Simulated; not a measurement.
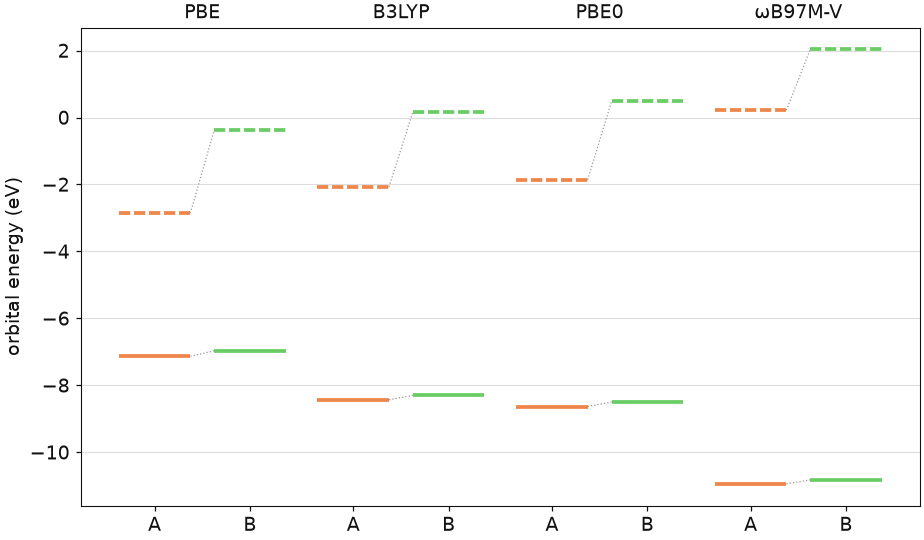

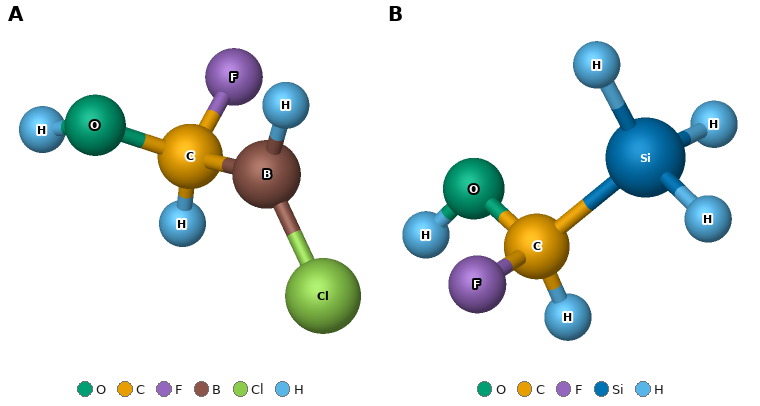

One change: A, CH₃BClFO (SMILES O[C@@H](F)BCl), becomes B, CH₅FOSi (SMILES O[C@H](F)[SiH3]). BHCl (bound through B) on C is replaced by SiH₃. HOMO (solid) and LUMO (dashed) computed in def2-TZVPP at PBE0-D4/def2-TZVP geometries, both minima by their frequencies, gas phase. Empty levels above zero depend strongly on the basis.

What does the change do to HOMO and LUMO?

Answer. PBE: the HOMO rises by 0.17 eV, the LUMO rises by 2.48 eV, and the separation goes from 4.28 to 6.59 eV. B3LYP: the HOMO rises by 0.13 eV, the LUMO rises by 2.25 eV, and the separation goes from 6.36 to 8.47 eV. PBE0: the HOMO rises by 0.14 eV, the LUMO rises by 2.34 eV, and the separation goes from 6.78 to 8.98 eV. ωB97M-V: the HOMO rises by 0.12 eV, the LUMO rises by 1.81 eV, and the separation goes from 11.16 to 12.86 eV.

Do the functionals agree on the effect?

Answer. They agree on the direction for both levels; the HOMO shift lies between 0.12 and 0.17 eV and the LUMO shift between 1.81 and 2.48 eV, while the separations themselves differ by up to 6.9 eV between functionals.

Known limits of this run: one conformer of each flexible molecule.
